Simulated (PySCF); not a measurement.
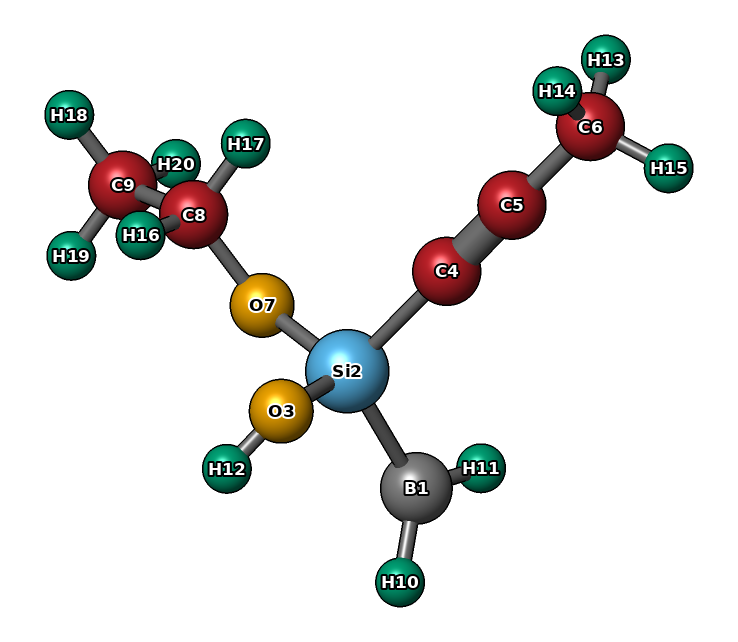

The thickness of each stick grows with its Mayer bond order. Computed geometry: GFN2-xTB optimisation. No frequency run is at hand to confirm it as a minimum. Computed with PBE0/pcSseg-1 (PySCF 2.14.0).

Which bond between heavy atoms has the highest Mayer bond order?

C4–C5, 2.60, at a length of 1.205 Å.

List the Mayer bond orders of B1–Si2, Si2–O3, Si2–C4, Si2–O7, C4–C5, C5–C6, O7–C8, C8–C9 (bonds between heavy atoms, one of each equivalent set).

```
  bond  Mayer order  length (Å)
B1–Si2         0.94       1.949
Si2–O3         1.04       1.653
Si2–C4         0.89       1.864
Si2–O7         1.01       1.643
 C4–C5         2.60       1.205
 C5–C6         1.17       1.447
 O7–C8         0.87       1.402
 C8–C9         1.07       1.521
```

The geometry is semi-empirical. Around B, Si such bond lengths and angles can be off by a tenth of an ångström or more and by several degrees, and values that hang on the shape move with them.

Cost: the PBE0/pcSseg-1 NMR shielding run behind this (20 atoms in its input) took 60 s of wall time on one thread of Arm Neoverse V1, with a peak memory of 1 GiB. The host was shared with other jobs, which can slow a run.
